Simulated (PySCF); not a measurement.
C$_{8}$H$_{20}$Ge: excited-state calculation

C$_{8}$H$_{20}$Ge (tetraethylgermane), SMILES C[CH2][Ge]([CH2]C)([CH2]C)[CH2]C, computed with TDDFT B3LYP/def2-SVPD, vertical, gas phase, core orbitals frozen in the response (PySCF 2.14.0).

The geometry comes from this level: PBE0-D3(BJ)/def2-SVP.

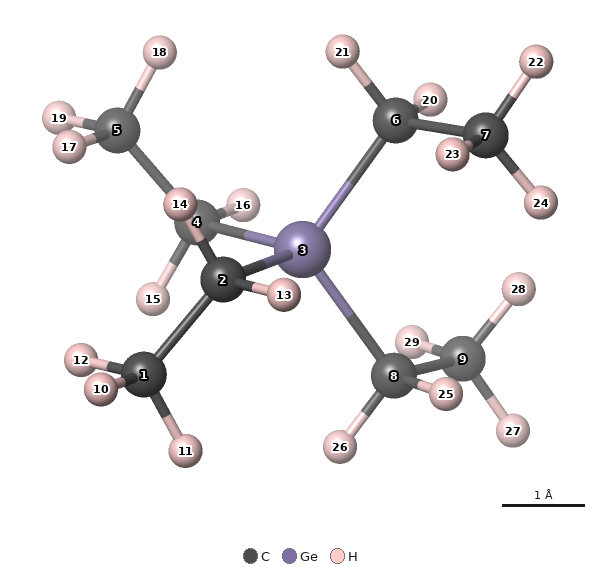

**Figure 1.** The structure as given in the input (ball-and-stick view, seen at a tilt; atoms are numbered from 1 in the order of the input). Sticks mark near contacts. Bond lengths as drawn: C–C 1.52 Å, C–Ge 1.97 Å and C–H 1.10 Å.

Key numbers:

```tsv
quantity	value
outcome	converged
total energy	−2393.497926 hartree
HOMO	−7.27 eV
LUMO	0.25 eV
dipole moment	0.00 D
mean polarisability	129.23 a.u.
lowest excitation	6.71 eV
hardware	1 CPU thread, shared host
wall time	2.4 min
peak memory	1.7 GiB
```

Spin–orbit coupling is left out, which matters for the heavy atoms.

Input file:
```
{"job": {"kind": "uv", "xc": "B3LYP", "basis": "def2-SVPD", "nstates": 6, "ntriplets": 0}, "charge": 0, "multiplicity": 1}
C     -1.540913    -2.376919     0.776073
C     -1.028537    -1.046835     1.315931
Ge    -0.002335     0.001919     0.004050
C     -1.112809     0.310496    -1.591192
C     -2.440940     0.996779    -1.293401
C      0.509897     1.730969     0.793395
C      1.455381     1.613267     1.983128
C      1.620940    -0.987447    -0.505546
C      2.521600    -0.231467    -1.475479
H     -2.108394    -2.940931     1.534258
H     -0.715759    -3.025907     0.441259
H     -2.209186    -2.234900    -0.088647
H     -0.384075    -1.209818     2.196159
H     -1.867153    -0.422351     1.667628
H     -1.281945    -0.665382    -2.077204
H     -0.522058     0.905907    -2.307462
H     -3.054789     0.407598    -0.592942
H     -2.293750     1.988129    -0.835583
H     -3.043860     1.147146    -2.203823
H      0.964916     2.343060    -0.003699
H     -0.415522     2.255513     1.085341
H      1.721038     2.598456     2.400080
H      1.009911     1.025266     2.801622
H      2.398321     1.114903     1.705840
H      2.169404    -1.235773     0.418932
H      1.308599    -1.952093    -0.939710
H      3.421254    -0.809440    -1.742937
H      2.866229     0.724621    -1.049147
H      1.998691     0.006170    -2.415854
```

The first line tells a small driver script what to run in PySCF; the rest is the geometry in Å.

Run as:
```bash
OMP_NUM_THREADS=1 python <driver script> task.json out
```

Output:
```
coarse grid: 98296 points
cycle   1  E = -2393.3621657636  dE = -3.891e-01  |g| = 7.719e-01  |ddm| = 8.218e+00
cycle   2  E = -2393.2818306640  dE =  8.034e-02  |g| = 9.811e-01  |ddm| = 2.561e+00
cycle   3  E = -2393.4977058708  dE = -2.159e-01  |g| = 3.024e-02  |ddm| = 1.529e+00
cycle   4  E = -2393.4979101342  dE = -2.043e-04  |g| = 9.057e-03  |ddm| = 1.170e-01
cycle   5  E = -2393.4979278663  dE = -1.773e-05  |g| = 3.933e-03  |ddm| = 2.828e-02
cycle   6  E = -2393.4979316753  dE = -3.809e-06  |g| = 3.831e-04  |ddm| = 6.590e-03
final grid: 210144 points
cycle   7  E = -2393.4979255059  dE = -1.045e-06  |g| = 5.035e-04  |ddm| = 3.900e-02
cycle   8  E = -2393.4979254840  dE =  2.193e-08  |g| = 6.007e-04  |ddm| = 2.985e-03
cycle   9  E = -2393.4979255800  dE = -9.597e-08  |g| = 5.583e-05  |ddm| = 1.079e-03
cycle  10  E = -2393.4979255806  dE = -6.785e-10  |g| = 2.031e-05  |ddm| = 1.580e-04
```

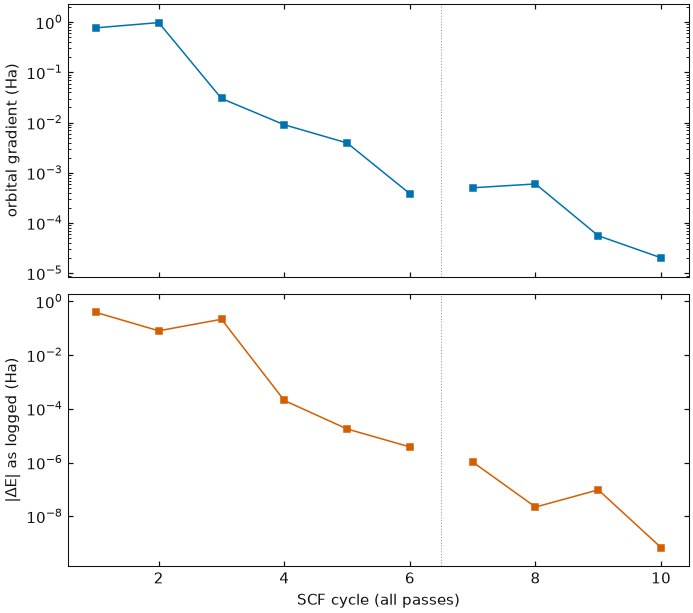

**Figure 2.** Convergence of the self-consistent field: orbital gradient and size of the energy change against the SCF cycle. The dotted line marks the change from a coarse to the final integration grid. The first 6 cycles use a coarse grid, the final grid takes over at cycle 7, and the field converges after 10 cycles in all.

```
converged SCF energy = -2393.4979255806

Static polarisability (au): isotropic 129.230, principal 125.499 125.556 136.634

Singlet excitations
state   eV       nm        f      main configurations
  1   6.7095    184.8   0.01009   H->L 0.90
  2   6.7112    184.7   0.01010   H-1->L 0.90
  3   6.7417    183.9   0.00189   H-2->L 0.95
  4   7.0734    175.3   0.00001   H-2->L+1 0.92
  5   7.0944    174.8   0.00458   H->L+1 0.87
  6   7.0955    174.7   0.00451   H-1->L+1 0.87
```

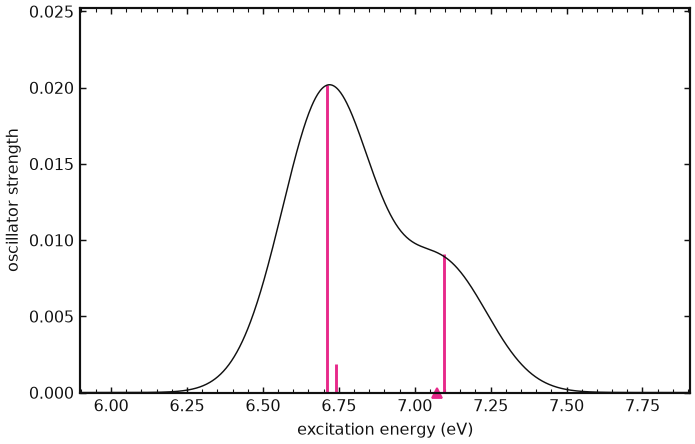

**Figure 3.** Computed excitations as sticks (degenerate states added up, dark ones marked on the axis), with a Gaussian envelope of 0.35 eV full width at half maximum, scaled to the tallest. Of the 6 states the lowest lies at 6.71 eV (f = 0.010); the strongest line is at 6.71 eV, or 185 nm (f = 0.020, summed over 2 states that lie within 0.004 eV).

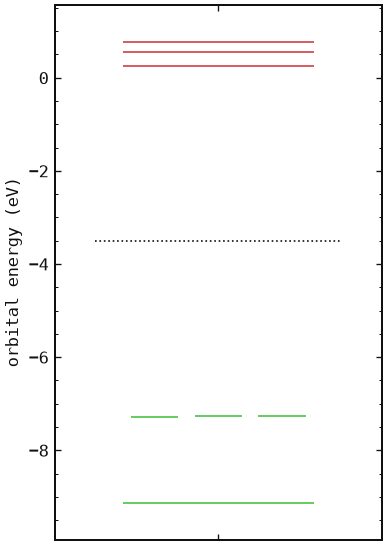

**Figure 4.** Orbital energies near the frontier; the dotted line parts filled from empty levels, and levels within 0.02 eV of each other stand side by side. Highest filled −7.27 eV, lowest empty 0.25 eV, 7.52 eV apart.
